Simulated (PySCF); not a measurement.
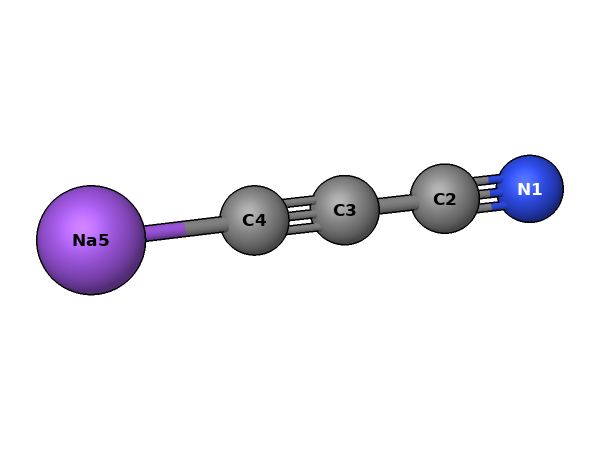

Numbered structure. The geometry was computed by an optimisation with PBE0-D3(BJ)/def2-SVP. No frequency run is at hand to confirm it as a minimum.

Which atoms are bonded, and how long are the bonds?

```json
{"bond": "N1–C2", "length (Å)": "1.166"}
{"bond": "C2–C3", "length (Å)": "1.374"}
{"bond": "C3–C4", "length (Å)": "1.238"}
{"bond": "C4–Na5", "length (Å)": "2.241"}
```

The PBE0-D3(BJ)/def2-SVP geometry optimisation behind this (5 atoms in its input) took 10 s on one thread (processor not recorded).
